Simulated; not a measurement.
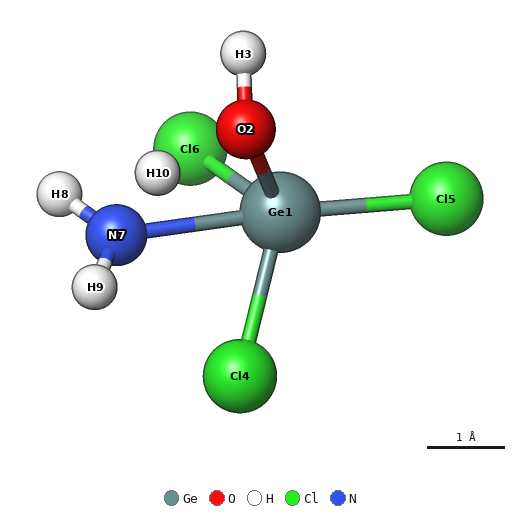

The structure as given in the input (ball-and-stick view, seen at a tilt; atoms are numbered from 1 in the order of the input). Sticks mark near contacts.

GeNH$_{4}$Cl$_{3}$O: geometry relaxation

GeNH$_{4}$Cl$_{3}$O, computed with RKS PBE-D4/def2-SVP.

The input holds or restrains some coordinates. It belongs to a series of runs on one base structure; here: pulled along the bonds that form and break, towards end A. Figures and captions count atoms from 1; the log counts them from 0 in places.

### Input file
```yaml
crystal:
  periodic: [false, false, false]
  atoms:
    - { symbol: Ge, position_ang: [0.0, 0.0, 0.0] }
    - { symbol: O, position_ang: [0.0, 0.0, 2.12] }
    - { symbol: H, position_ang: [-0.9095, -0.2814, 2.4571] }
    - { symbol: Cl, position_ang: [2.0935, 0.0, -0.7393] }
    - { symbol: Cl, position_ang: [-1.0456, 1.8115, -0.7393] }
    - { symbol: Cl, position_ang: [-1.0456, -1.8115, -0.7393] }
    - { symbol: "N", position_ang: [1.1535, -1.7516, 0.6969] }
    - { symbol: H, position_ang: [0.7143, -2.7162, 0.68] }
    - { symbol: H, position_ang: [2.1458, -1.6271, 1.048] }
    - { symbol: H, position_ang: [0.7071, -1.0738, 1.7912] }
basis:
  gaussian: { orbitals: def2-SVP }
hamiltonian:
  xc: pbe
  dispersion: d4
relax:
  f_tol: 0.15
  max_steps: 25
  restrain:
    - { distance: [0, 6], at: 3.11, k: 30.0 }
    - { distance: [9, 1], at: 2.21, k: 30.0 }
    - { distance: [0, 1], at: 1.77, k: 30.0 }
    - { distance: [9, 6], at: 1.06, k: 30.0 }
```

Launched with:
```bash
dft run input.yaml --threads 4 --pin off --max-ram 5120MiB --backend cpu --events-out ev --progress --plain --runs-dir out
```

### Output
```
The last accepted step is kept in [file] (removed where the run ends without a failure and the disk answers)
Engine: dft, aarch64-unknown-linux-gnu
Functional definition: PBE
  parameter kappa = 0.804
  parameter beta = 0.06672455060314922
  exchange = pbe_x(kappa = kappa, mu = beta*pi^2/3)
  correlation = pbe_c(beta = beta)
1483 factors; their error is unknown
mean field evaluation 1: about -97628.5046 eV, gradient 7.8e1 eV
mean field evaluation 2: about -97519.6984 eV, gradient 2.0e2 eV
mean field evaluation 4: about -97637.9786 eV, gradient 3.2e1 eV
mean field evaluation 8: about -97640.1765 eV, gradient 2.4e-1 eV
mean field evaluation 16: about -97640.0878 eV, gradient 9.8e-4 eV
mean field -97640.08782098 eV, -3588.2070445925 hartree, gradient 7.3e-5 eV, S^2 0.000000; 1 other end points of the search recorded, 0 dependent functions left out
the calculation of the forces begins
reference -97640.08785449 eV, -3588.2070458241 hartree; 51, 51 occupied and 83, 83 virtual orbitals, 1483 factors
relax step   1: F+E_penalty+E_count = -97640.43179191 eV  Δ(F+E_penalty+E_count) = +0.000e0 eV  max|allowed force component| = 4.426e0 eV/Å  E_restraint = 27.05106911 eV  max|allowed force component, restraints' pulls added| = 2.757e1 eV/Å  Δτ_max = 0.0000 Å  (45 SCF iters, accepted)
  distance Ge 0 - N 6 = 2.2101 Å
  distance H 9 - O 1 = 1.3271 Å
  distance Ge 0 - O 1 = 2.1200 Å
  distance H 9 - N 6 = 1.3624 Å
these checks for a lower state are left out or cut short: starts, cluster_reference, orbital_swaps, neighbouring_geometries, increment
1483 factors; their error is unknown
mean field evaluation 32: about -97640.8055 eV, gradient 1.7e-5 eV
mean field -97640.80548235 eV, -3588.2334181615 hartree, gradient 1.7e-5 eV, S^2 0.000000; 0 other end points of the search recorded, 0 dependent functions left out
the calculation of the forces begins
reference -97640.80551628 eV, -3588.2334194083 hartree; 51, 51 occupied and 83, 83 virtual orbitals, 1483 factors
relax step   2: F+E_penalty+E_count = -97641.15032868 eV  Δ(F+E_penalty+E_count) = -7.185e-1 eV  max|allowed force component| = 3.845e0 eV/Å  E_restraint = 11.13276048 eV  max|allowed force component, restraints' pulls added| = 1.813e1 eV/Å  Δτ_max = 0.1960 Å  (36 SCF iters, accepted)
  distance Ge 0 - N 6 = 2.5091 Å
  distance H 9 - O 1 = 1.6573 Å
  distance Ge 0 - O 1 = 2.0139 Å
  distance H 9 - N 6 = 1.1872 Å
these checks for a lower state are left out or cut short: starts, cluster_reference, orbital_swaps, neighbouring_geometries, increment
1483 factors; their error is unknown
mean field -97641.11011794 eV, -3588.2446133129 hartree, gradient 6.7e-6 eV, S^2 0.000000; 0 other end points of the search recorded, 0 dependent functions left out
the calculation of the forces begins
reference -97641.11015219 eV, -3588.2446145714 hartree; 51, 51 occupied and 83, 83 virtual orbitals, 1483 factors
relax step   3: F+E_penalty+E_count = -97641.46035927 eV  Δ(F+E_penalty+E_count) = -3.100e-1 eV  max|allowed force component| = 4.539e0 eV/Å  E_restraint = 2.93751652 eV  max|allowed force component, restraints' pulls added| = 7.112e0 eV/Å  Δτ_max = 0.1947 Å  (37 SCF iters, accepted)
  distance Ge 0 - N 6 = 2.7496 Å
  distance H 9 - O 1 = 1.9902 Å
  distance Ge 0 - O 1 = 1.8994 Å
  distance H 9 - N 6 = 1.0296 Å
these checks for a lower state are left out or cut short: starts, cluster_reference, orbital_swaps, neighbouring_geometries, increment
1483 factors; their error is unknown
mean field -97641.74490485 eV, -3588.2679413015 hartree, gradient 2.2e-5 eV, S^2 0.000000; 0 other end points of the search recorded, 0 dependent functions left out
the calculation of the forces begins
reference -97641.74493930 eV, -3588.2679425676 hartree; 51, 51 occupied and 83, 83 virtual orbitals, 1483 factors
relax step   4: F+E_penalty+E_count = -97642.09005868 eV  Δ(F+E_penalty+E_count) = -6.297e-1 eV  max|allowed force component| = 3.132e0 eV/Å  E_restraint = 0.32589368 eV  max|allowed force component, restraints' pulls added| = 2.621e0 eV/Å  Δτ_max = 0.1947 Å  (36 SCF iters, accepted)
  distance Ge 0 - N 6 = 2.9715 Å
  distance H 9 - O 1 = 2.1895 Å
  distance Ge 0 - O 1 = 1.8024 Å
  distance H 9 - N 6 = 1.0270 Å
these checks for a lower state are left out or cut short: starts, cluster_reference, orbital_swaps, neighbouring_geometries, increment
1483 factors; their error is unknown
mean field -97642.44376580 eV, -3588.2936239675 hartree, gradient 2.1e-5 eV, S^2 0.000000; 0 other end points of the search recorded, 0 dependent functions left out
the calculation of the forces begins
reference -97642.44380001 eV, -3588.2936252248 hartree; 51, 51 occupied and 83, 83 virtual orbitals, 1483 factors
relax step   5: F+E_penalty+E_count = -97642.78539444 eV  Δ(F+E_penalty+E_count) = -6.953e-1 eV  max|allowed force component| = 1.398e0 eV/Å  E_restraint = 0.02118901 eV  max|allowed force component, restraints' pulls added| = 1.398e0 eV/Å  Δτ_max = 0.1916 Å  (35 SCF iters, accepted)
  distance Ge 0 - N 6 = 3.0829 Å
  distance H 9 - O 1 = 2.2195 Å
  distance Ge 0 - O 1 = 1.7796 Å
  distance H 9 - N 6 = 1.0377 Å
these checks for a lower state are left out or cut short: starts, cluster_reference, orbital_swaps, neighbouring_geometries, increment
1483 factors; their error is unknown
mean field evaluation 64: about -97642.6984 eV, gradient 6.5e-6 eV
mean field -97642.69836881 eV, -3588.3029804558 hartree, gradient 6.5e-6 eV, S^2 0.000000; 0 other end points of the search recorded, 0 dependent functions left out
the calculation of the forces begins
reference -97642.69840248 eV, -3588.3029816930 hartree; 51, 51 occupied and 83, 83 virtual orbitals, 1483 factors
relax step   6: F+E_penalty+E_count = -97643.03680595 eV  Δ(F+E_penalty+E_count) = -2.514e-1 eV  max|allowed force component| = 8.272e-1 eV/Å  E_restraint = 0.00504877 eV  max|allowed force component, restraints' pulls added| = 7.924e-1 eV/Å  Δτ_max = 0.1999 Å  (35 SCF iters, accepted)
  distance Ge 0 - N 6 = 3.1080 Å
  distance H 9 - O 1 = 2.2125 Å
  distance Ge 0 - O 1 = 1.7811 Å
  distance H 9 - N 6 = 1.0457 Å
these checks for a lower state are left out or cut short: starts, cluster_reference, orbital_swaps, neighbouring_geometries, increment
1483 factors; their error is unknown
mean field -97642.78902563 eV, -3588.3063120326 hartree, gradient 1.0e-5 eV, S^2 0.000000; 0 other end points of the search recorded, 0 dependent functions left out
the calculation of the forces begins
reference -97642.78905929 eV, -3588.3063132694 hartree; 51, 51 occupied and 83, 83 virtual orbitals, 1483 factors
relax step   7: F+E_penalty+E_count = -97643.12873668 eV  Δ(F+E_penalty+E_count) = -9.193e-2 eV  max|allowed force component| = 8.461e-1 eV/Å  E_restraint = 0.01551025 eV  max|allowed force component, restraints' pulls added| = 9.962e-1 eV/Å  Δτ_max = 0.1949 Å  (30 SCF iters, accepted)
  distance Ge 0 - N 6 = 3.1395 Å
  distance H 9 - O 1 = 2.2176 Å
  distance Ge 0 - O 1 = 1.7782 Å
  distance H 9 - N 6 = 1.0539 Å
these checks for a lower state are left out or cut short: starts, cluster_reference, orbital_swaps, neighbouring_geometries, increment
1483 factors; their error is unknown
mean field -97642.83815910 eV, -3588.3081176541 hartree, gradient 2.7e-5 eV, S^2 0.000000; 0 other end points of the search recorded, 0 dependent functions left out
the calculation of the forces begins
reference -97642.83819270 eV, -3588.3081188889 hartree; 51, 51 occupied and 83, 83 virtual orbitals, 1483 factors
relax step   8: F+E_penalty+E_count = -97643.17879773 eV  Δ(F+E_penalty+E_count) = -5.006e-2 eV  max|allowed force component| = 6.024e-1 eV/Å  E_restraint = 0.00897640 eV  max|allowed force component, restraints' pulls added| = 5.406e-1 eV/Å  Δτ_max = 0.2000 Å  (34 SCF iters, accepted)
  distance Ge 0 - N 6 = 3.1208 Å
  distance H 9 - O 1 = 2.2090 Å
  distance Ge 0 - O 1 = 1.7763 Å
  distance H 9 - N 6 = 1.0390 Å
these checks for a lower state are left out or cut short: starts, cluster_reference, orbital_swaps, neighbouring_geometries, increment
1483 factors; their error is unknown
mean field -97642.85049877 eV, -3588.3085711286 hartree, gradient 1.2e-5 eV, S^2 0.000000; 0 other end points of the search recorded, 0 dependent functions left out
the calculation of the forces begins
reference -97642.85053238 eV, -3588.3085723637 hartree; 51, 51 occupied and 83, 83 virtual orbitals, 1483 factors
relax step   9: F+E_penalty+E_count = -97643.19167681 eV  Δ(F+E_penalty+E_count) = -1.288e-2 eV  max|allowed force component| = 4.463e-1 eV/Å  E_restraint = 0.00721071 eV  max|allowed force component, restraints' pulls added| = 1.484e-1 eV/Å  Δτ_max = 0.1295 Å  (30 SCF iters, accepted)
  distance Ge 0 - N 6 = 3.1184 Å
  distance H 9 - O 1 = 2.2067 Å
  distance Ge 0 - O 1 = 1.7775 Å
  distance H 9 - N 6 = 1.0415 Å
1483 factors; their error is unknown
mean field evaluation 96: about -97642.9373 eV, gradient 8.9e-1 eV
```

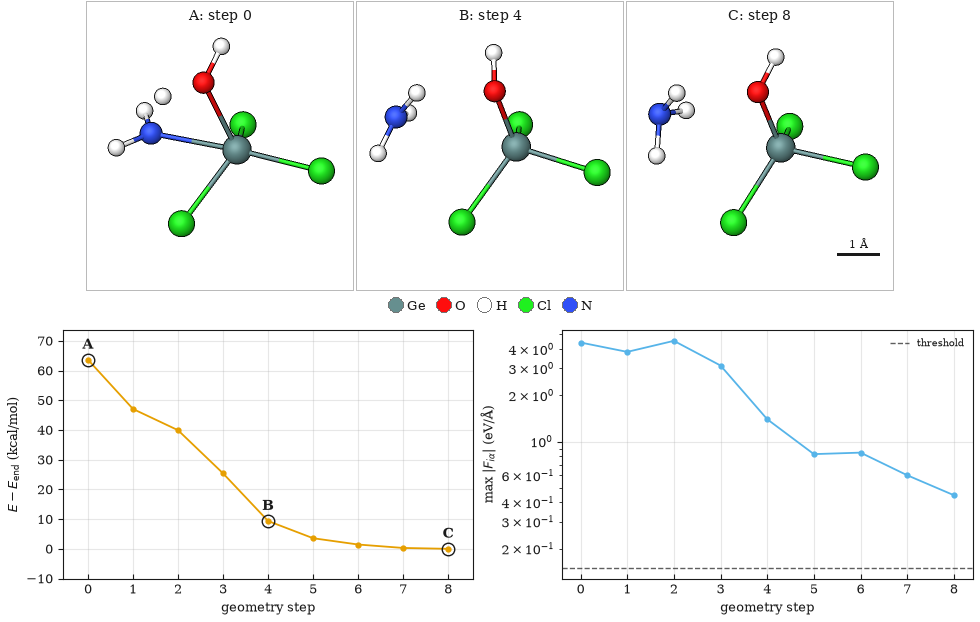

Frames of the restrained relaxation (ball-and-stick view, seen at a tilt) above the curves, on which the letters mark them (the first geometry is step 0 here and step 1 in the log).

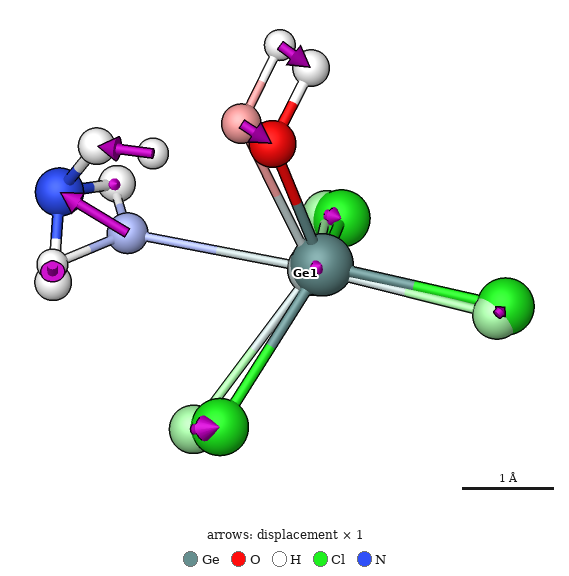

Start (faint) and end (solid) with the displacements as pink arrows, at true length (ball-and-stick view, seen at a tilt). The two geometries are laid on each other by the best rigid fit. The atom that moves furthest after the best rigid fit is N7 (0.88 Å). Largest moves by element: N 0.88 Å, H 0.66 Å, Cl 0.41 Å, O 0.41 Å, Ge 0.14 Å. Among the contacts that change: Ge1–N7 2.210 → 3.118 Å, Ge1–O2 2.120 → 1.778 Å, N7–H10 1.362 → 1.041 Å, Ge1–Cl4 2.220 → 2.149 Å. New bonds form: N7–H10 (1.36 → 1.04 Å). Bonds break: Ge1–N7 (2.21 → 3.12 Å). Among the angles that change: H8–N7–H9 120.0° → 108.3°, Cl5–Ge1–Cl6 109.5° → 103.7°, Cl4–Ge1–Cl6 109.5° → 114.8°. The energy falls by 63.6 kcal/mol in 8 geometry steps. The largest force component goes from 4.4 to 0.45 eV/Å. (Atoms are counted from 1 in the order of the input.)

```
mean field -97642.85049877 eV, -3588.3085711286 hartree, gradient 1.2e-5 eV, S^2 0.000000; 1 other end points of the search recorded, 0 dependent functions left out
the calculation of the forces begins
reference -97642.85053238 eV, -3588.3085723637 hartree; 51, 51 occupied and 83, 83 virtual orbitals, 1483 factors
Total energy: -97643.19171043 eV, -3588.3211104257 hartree
Atom 0 at    -0.069799     0.109470     0.051859 Å, force    -0.208930     0.312130    -0.244751 eV/Å
Atom 1 at    -0.136694     0.245104     1.822939 Å, force    -0.076299    -0.118660     0.183575 eV/Å
Atom 2 at    -1.026893    -0.019266     2.142247 Å, force     0.118713     0.093584    -0.045260 eV/Å
Atom 3 at     1.937002     0.378652    -0.669534 Å, force     0.013973     0.021546     0.003563 eV/Å
Atom 4 at    -1.185661     1.798433    -0.725370 Å, force     0.017713    -0.028797    -0.005372 eV/Å
Atom 5 at    -1.107204    -1.608870    -0.764337 Å, force    -0.014112    -0.033720    -0.031432 eV/Å
Atom 6 at     1.462282    -2.296366     1.312338 Å, force    -0.044728     0.258958     0.409582 eV/Å
Atom 7 at     0.702252    -2.634764     0.712167 Å, force     0.064180     0.004471     0.068488 eV/Å
Atom 8 at     2.160253    -1.831555     0.717842 Å, force    -0.119159    -0.066392     0.107896 eV/Å
Atom 9 at     1.077964    -1.590938     1.975149 Å, force     0.248650    -0.443120    -0.446288 eV/Å
Dipole moment:    -0.288483     0.024750     0.092400 e Å
```

### Trajectory as extended XYZ (Å, eV, eV/Å), 9 frames, from step=1 to step=9
```
10
Properties=species:S:1:pos:R:3:forces:R:3 step=1 energy=-97640.43179
Ge    0.0000    0.0000    0.0000    1.5695  -2.1784   0.8747
O     0.0000    0.0000    2.1200   -1.3345   0.4674  -1.1362
H    -0.9095   -0.2814    2.4571    1.0258   0.3872  -0.5097
Cl    2.0935    0.0000   -0.7393    0.2093   2.7522  -1.4587
Cl   -1.0456    1.8115   -0.7393    0.3481  -0.6730   0.4995
Cl   -1.0456   -1.8115   -0.7393   -1.3885   0.8815  -0.6053
N     1.1535   -1.7516    0.6969   -0.6768  -0.0042   4.4261
H     0.7143   -2.7162    0.6800    0.9441   0.9248   0.3909
H     2.1458   -1.6271    1.0480   -0.8442  -0.9347  -0.9004
H     0.7071   -1.0738    1.7912    0.1472  -1.6229  -1.5809
10
Properties=species:S:1:pos:R:3:forces:R:3 step=2 energy=-97641.15033
Ge   -0.0783    0.1210    0.0283    1.9886  -3.3210   1.4786
O    -0.0890    0.1305    2.0422   -0.8246   0.2947  -1.4418
H    -0.9117   -0.2740    2.4536    0.6493   0.5207  -0.8640
Cl    2.0768    0.0408   -0.7516   -0.9128   1.9092  -0.4922
Cl   -1.0545    1.8253   -0.7401   -0.3301   0.5471  -0.1087
Cl   -1.0607   -1.7841   -0.7421   -0.6724   1.3109  -0.1274
N     1.2240   -1.8741    0.8154   -2.2677   3.2229   3.8451
H     0.7270   -2.7501    0.6957    0.6867  -0.7080   0.3696
H     2.1792   -1.6556    1.0556    1.1142  -1.3282  -0.5056
H     0.8006   -1.2298    1.7182    0.5689  -2.4483  -2.1536
10
Properties=species:S:1:pos:R:3:forces:R:3 step=3 energy=-97641.46036
Ge   -0.1508    0.2222    0.0607    2.6219  -4.5391   1.4706
O    -0.1745    0.2594    1.9596   -0.8932  -0.1539  -0.7978
H    -0.9046   -0.2651    2.4324    0.9124   0.7571  -1.2306
Cl    2.0477    0.0648   -0.7486   -1.4551   1.5235  -0.0061
Cl   -1.0689    1.8498   -0.7491   -0.9982   1.7610  -0.7713
Cl   -1.0644   -1.7566   -0.7386   -0.3415   1.5636   0.1663
N     1.2790   -1.9634    0.9206   -1.6631   1.9804   1.8740
H     0.7382   -2.7782    0.6993    0.6507  -0.9714  -0.0605
H     2.2211   -1.6830    1.0490    1.8347  -1.2252  -0.7573
H     0.8908   -1.4000    1.6900   -0.6686  -0.6962   0.1127
10
Properties=species:S:1:pos:R:3:forces:R:3 step=4 energy=-97642.09006
Ge   -0.1881    0.2562    0.0731    1.9629  -3.1320  -0.1600
O    -0.2399    0.3566    1.8719   -0.8250  -0.4975   0.4591
H    -0.8833   -0.2459    2.3749    0.8826   0.8567  -1.1971
Cl    1.9802    0.1360   -0.7444   -1.4746   0.9864   0.2986
Cl   -1.1087    1.9196   -0.7794   -0.5178   0.8864  -0.3968
Cl   -1.0878   -1.6909   -0.7323   -0.1425   1.3676   0.2931
N     1.3483   -2.0928    1.0485   -0.3556   1.6616   1.9492
H     0.7726   -2.8414    0.6841    0.7873  -0.2360  -0.3019
H     2.3094   -1.7444    1.0124   -0.1154  -1.2284  -0.8805
H     0.9107   -1.5032    1.7665   -0.2020  -0.6650  -0.0638
10
Properties=species:S:1:pos:R:3:forces:R:3 step=5 energy=-97642.78539
Ge   -0.1682    0.2185    0.0534    0.8947  -1.2784  -0.4990
O    -0.2481    0.3874    1.8232   -0.6283  -0.5803   0.7642
H    -0.8708   -0.2340    2.3116    0.6810   0.7357  -0.9068
Cl    1.9109    0.2208   -0.7391   -0.7907   0.4601   0.2123
Cl   -1.1190    1.9323   -0.7849   -0.1794   0.2266  -0.1225
Cl   -1.1282   -1.6201   -0.7275   -0.0850   0.6902   0.1656
N     1.3921   -2.1721    1.2173    0.2547   0.1812   0.6158
H     0.8370   -2.8403    0.6483    0.7435   0.8510   0.3304
H     2.3343   -1.8150    0.9289   -1.3976  -0.6164   0.0055
H     0.8736   -1.5277    1.8441    0.5070  -0.6697  -0.5656
10
Properties=species:S:1:pos:R:3:forces:R:3 step=6 energy=-97643.03681
Ge   -0.1046    0.1368    0.0891   -0.1502   0.3332  -0.6506
O    -0.2655    0.4108    1.8416   -0.2480  -0.6778   0.4445
H    -0.9727   -0.1572    2.2507    0.5064   0.4128  -0.4059
Cl    1.9331    0.3707   -0.6474   -0.3069  -0.0675   0.1786
Cl   -1.1174    1.8324   -0.7954   -0.0293   0.0186  -0.0441
Cl   -1.2255   -1.5797   -0.6648    0.1849   0.1257   0.1340
N     1.4453   -2.2698    1.3001   -0.1781   0.5569   0.7418
H     0.8576   -2.8029    0.6552    0.0429   0.1796  -0.1146
H     2.3194   -1.9561    0.8647   -0.2380  -0.0543  -0.1611
H     0.9437   -1.4351    1.6814    0.4163  -0.8272  -0.1226
10
Properties=species:S:1:pos:R:3:forces:R:3 step=7 energy=-97643.12874
Ge   -0.1050    0.1390    0.0676   -0.1032   0.2707  -0.3754
O    -0.2090    0.3556    1.8295   -0.4889  -0.5579   0.4756
H    -0.9801   -0.1512    2.2066    0.5901   0.4443  -0.3716
Cl    1.9224    0.3631   -0.6419   -0.0752  -0.0230   0.0376
Cl   -1.1217    1.8288   -0.8169   -0.0628   0.0261  -0.0073
Cl   -1.2043   -1.5858   -0.6617    0.0563   0.0193   0.0163
N     1.4559   -2.2839    1.3124   -0.1665   0.4474   0.3381
H     0.8123   -2.7091    0.6271    0.1040   0.2490   0.2963
H     2.2614   -1.8916    0.7973   -0.3810  -0.0298   0.2252
H     0.9816   -1.5150    1.8551    0.5272  -0.8461  -0.6348
10
Properties=species:S:1:pos:R:3:forces:R:3 step=8 energy=-97643.17880
Ge   -0.0687    0.1214    0.0320   -0.1716   0.2748  -0.2668
O    -0.1151    0.2534    1.8027    0.5296   0.2022  -0.0459
H    -0.9393   -0.1144    2.1490   -0.5406  -0.1631   0.1878
Cl    1.9305    0.4068   -0.7175   -0.0231  -0.0567   0.0593
Cl   -1.1766    1.8144   -0.7407   -0.0147  -0.0111   0.0035
Cl   -1.1175   -1.5966   -0.7766    0.0190  -0.0078  -0.0055
N     1.4433   -2.2820    1.3268   -0.0668   0.1046   0.6024
H     0.7037   -2.6582    0.7286    0.0093   0.0236  -0.0171
H     2.1212   -1.7725    0.7549   -0.0033   0.0036  -0.0386
H     1.0320   -1.6223    2.0161    0.2623  -0.3701  -0.4790
10
Properties=species:S:1:pos:R:3:forces:R:3 step=9 energy=-97643.19168
Ge   -0.0698    0.1095    0.0519   -0.2089   0.3121  -0.2448
O    -0.1367    0.2451    1.8229   -0.0763  -0.1187   0.1836
H    -1.0269   -0.0193    2.1422    0.1187   0.0936  -0.0453
Cl    1.9370    0.3787   -0.6695    0.0140   0.0215   0.0036
Cl   -1.1857    1.7984   -0.7254    0.0177  -0.0288  -0.0054
Cl   -1.1072   -1.6089   -0.7643   -0.0141  -0.0337  -0.0314
N     1.4623   -2.2964    1.3123   -0.0447   0.2590   0.4096
H     0.7023   -2.6348    0.7122    0.0642   0.0045   0.0685
H     2.1603   -1.8316    0.7178   -0.1192  -0.0664   0.1079
H     1.0780   -1.5909    1.9751    0.2487  -0.4431  -0.4463
```

### Summary

- outcome: converged under the restraints of the input
- total energy: −97643.1917 eV
- mean-field energy: −97642.8505 eV
- largest force (length of the vector) at the end, held atoms and coordinates included: 0.676 eV/Å
- hardware: 4 threads of Arm Neoverse V2, 24 GiB of memory available, shared host
- wall time: 19 s (CPU time 70 s)
- peak memory: 0.21 GiB
